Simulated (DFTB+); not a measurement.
Energy and gradient calculation of C₄H₁₂GaN

The run: energy and gradient calculation of C₄H₁₂GaN, SMILES C=C[CH2][GaH-]([CH3])[NH3+]. Method and program: GFN1-xTB, R-SCC, dispersion built in, COSMO solvent toluene (DFTB+ 25.1).

The geometry comes from this level: GFN2-xTB.

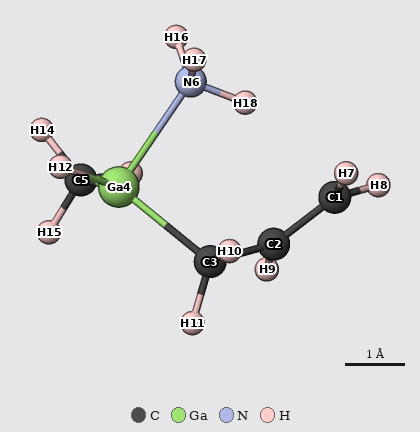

*The structure (ball-and-stick view, seen at a tilt; atoms are numbered from 1 in the order of the input). Sticks mark near contacts.*

Bond lengths as drawn: C–C 1.33 to 1.48 Å, C–Ga 2.02 to 2.07 Å, C–H 1.08 to 1.10 Å, Ga–H 1.57 Å, Ga–N 2.18 Å and H–N 1.02 to 1.03 Å.

Input file (dftb_in.hsd):
```
Geometry = xyzFormat {
  <<< "geo.xyz"
}
Hamiltonian = xTB {
  Method = "GFN1-xTB"
  Solvation = Cosmo {
    Solvent = fromName {
      "toluene"
    }
    RadiiScaling = {
      C = 1.1
      Ga = 1.1
      N = 1.1
      H = 1.1
    }
    AngularGrid = 194
    FreeEnergyShift [kcal/mol] = 0.0
    Solver = DomainDecomposition {
      MaxMoment = 10
      Accuracy = 1e-08
    }
  }
}
Analysis = {
  PrintForces = Yes
}
Options = {
  WriteResultsTag = Yes
}
InputVersion = 25.1
```

File geo.xyz:
```
18

C      0.871400     1.934020     1.108970
C      1.387290     0.916320     0.422400
C      1.338930    -0.501690     0.829430
Ga    -0.258110    -1.330480    -0.190520
C     -0.428860    -1.071100    -2.188910
N     -1.682280     0.147810     0.534450
H      0.468570     1.801630     2.103610
H      0.906230     2.947270     0.742210
H      1.829740     1.112540    -0.549260
H      1.190510    -0.596490     1.911720
H      2.277190    -1.002570     0.571100
H     -0.914480    -2.593250     0.475800
H     -0.277130    -0.018460    -2.451740
H     -1.411740    -1.366430    -2.568020
H      0.310400    -1.645740    -2.753580
H     -2.443220     0.388560    -0.095580
H     -2.081080    -0.096790     1.438040
H     -1.083370     0.974820     0.659860
```

Run on 1 thread of AMD EPYC (Zen 5), 32 GiB of memory available, shared host.

Run as:
```bash
dftb+ > run.log
```

Output:
```
|  DFTB+ development version (commit: a23bfb2)

Reading input file 'dftb_in.hsd'
Parser version: 14

--------------------------------------------------------------------------------

Processed input in HSD format written to 'dftb_pin.hsd'

Starting initialization...
--------------------------------------------------------------------------------
OpenMP threads:              1
Chosen random seed:          243139155
Current stacksize:           unlimited
Mode:                        Static calculation
Self consistent charges:     Yes
SCC-tolerance:                 0.100000E-04
Max. scc iterations:                    100
Shell resolved Hubbard:      Yes
Spin polarisation:           No
Nr. of up electrons:            18.000000
Nr. of down electrons:          18.000000
Periodic boundaries:         No
Electronic solver:           Relatively robust
Mixer:                       Broyden mixer
Mixing parameter:                  0.200000
Nr. of chrg. vec. in memory:            100
Max. SCC-cycles:                        100
tblite library version:      0.3.0
-> parametrization:          GFN1-xTB
-> repulsion:                Yes
-> dispersion:               Yes
-> halogen bonding:          Yes
-> electrostatics:           Yes
   -> isotropic:             Yes
   -> anisotropic:           No
   -> third-order:           Yes
Electronic temperature:              0.950045E-03 H      0.258520E-01 eV
Initial charges:             Set automatically (system chrg:   0.000E+00)
Included shells:             C:  s, p
                            Ga:  s, p, d
                             N:  s, p
                             H:  s, s2
Solvation:                   conductor like screening model
Dielectric constant:           7.000000E+00
Free energy shift:             0.000000E+00 H      0.000000E+00 eV
Grid points:                   3.492000E+03 total           194 per atom
Solver:                      domain decomposition
SASA model:                  No
Solvated fields rescaled:    Yes
Extra options:
                             Mulliken analysis
                             Force calculation
Force type                   original

--------------------------------------------------------------------------------

***  Geometry step: 0

 iSCC Total electronic   Diff electronic      SCC error
    1   -0.19675484E+02    0.00000000E+00    0.13297810E+01
    2   -0.19686275E+02   -0.19675484E+02    0.10185382E+01
    3   -0.19688499E+02   -0.10791065E-01    0.21604935E+00
    4   -0.19694467E+02   -0.22238893E-02    0.59985879E-01
    5   -0.19694928E+02   -0.59684891E-02    0.13225267E-01
    6   -0.19694954E+02   -0.46096648E-03    0.81058111E-02
    7   -0.19694961E+02   -0.25634739E-04    0.14234318E-02
    8   -0.19694961E+02   -0.74718669E-05    0.50729266E-03
    9   -0.19694961E+02   -0.31960414E-06    0.54165152E-03
   10   -0.19694962E+02   -0.86341352E-08    0.10797360E-03
   11   -0.19694962E+02   -0.27335620E-07    0.46280765E-04
   12   -0.19694962E+02   -0.61032068E-09    0.27910180E-04
   13   -0.19694962E+02   -0.16433788E-09    0.70501069E-05

Total Energy:                      -19.4364121662 H         -528.8917 eV
Extrapolated to 0K:                -19.4364121662 H         -528.8917 eV
Total Mermin free energy:          -19.4364121662 H         -528.8917 eV
Force related energy:              -19.4364121662 H         -528.8917 eV

Cavity information written to dftbp.cosmo

--------------------------------------------------------------------------------
--------------------------------------------------------------------------------
SCC                                    +       0.52 ( 95.5%)       0.53 ( 95.5%)
Post-SCC processing                    +       0.02 (  3.2%)       0.02 (  3.1%)
--------------------------------------------------------------------------------
Missing                                +       0.01 (  1.3%)       0.01 (  1.4%)
Total                                  =       0.54 (100.0%)       0.55 (100.0%)
--------------------------------------------------------------------------------
```

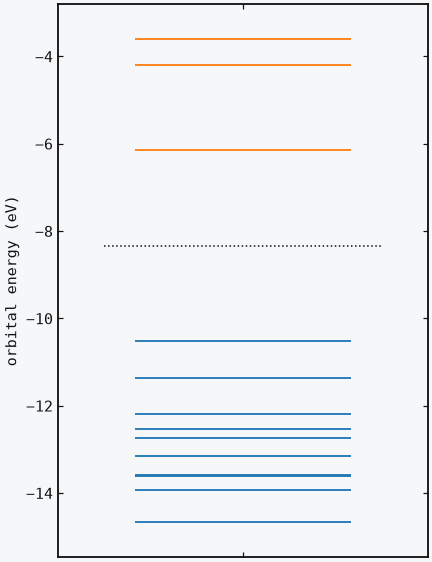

*Orbital energies near the frontier; the dotted line parts filled from empty levels, and levels within 0.02 eV of each other stand side by side.*

Highest filled −10.53 eV, lowest empty −6.14 eV, 4.39 eV apart.

Key numbers:

```json
{"quantity": "outcome", "value": "converged"}
{"quantity": "Mermin free energy", "value": "−19.436412 hartree"}
{"quantity": "solvation energy", "value": "−0.009424 hartree"}
{"quantity": "basis functions", "value": "53"}
{"quantity": "largest force", "value": "0.739 eV/Å"}
{"quantity": "HOMO", "value": "−10.53 eV"}
{"quantity": "LUMO", "value": "−6.14 eV"}
{"quantity": "dipole moment", "value": "6.43 D"}
{"quantity": "wall time", "value": "0.58 s"}
{"quantity": "peak memory", "value": "0.073 GiB"}
```

Settings noted for this run: angular_grid.
